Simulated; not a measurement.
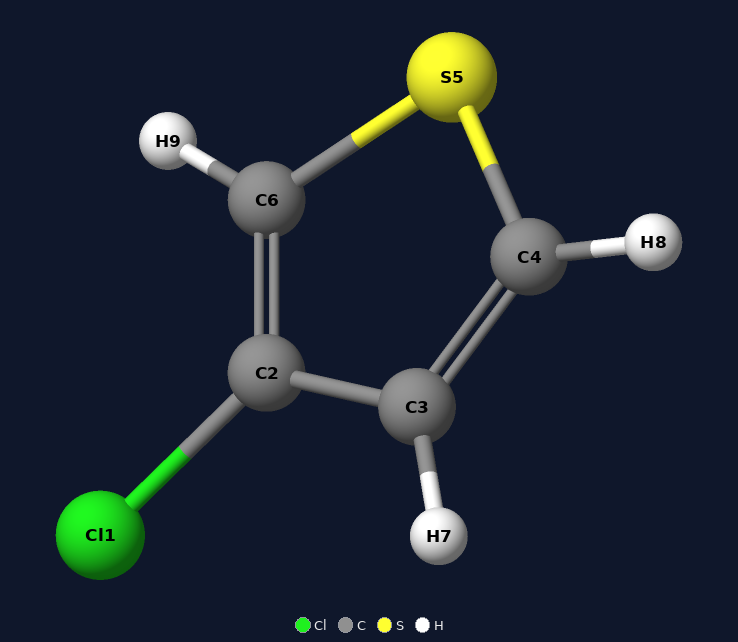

Harmonic vibrations computed with RKS PBE0-D4/def2-TZVP at a stationary point of the same level.

Q: Minimum or transition state?

A: A minimum: no imaginary frequency, and the lowest mode lies at 215 cm⁻¹.

Q: List the wavenumbers.

A: 21 modes: 215, 287, 437, 473, 618, 649, 688, 794, 849, 891, 898, 915, 1096, 1127, 1228, 1409, 1456, 1566, 3244, 3271, 3280 cm⁻¹.

Run time: the PBE0-D4/def2-TZVP vibrational analysis behind this (9 atoms in its input) needed 1.8 min (wall time) on 4 threads of Intel Xeon Platinum 8581C. The host was shared with other jobs. The program was a development build.
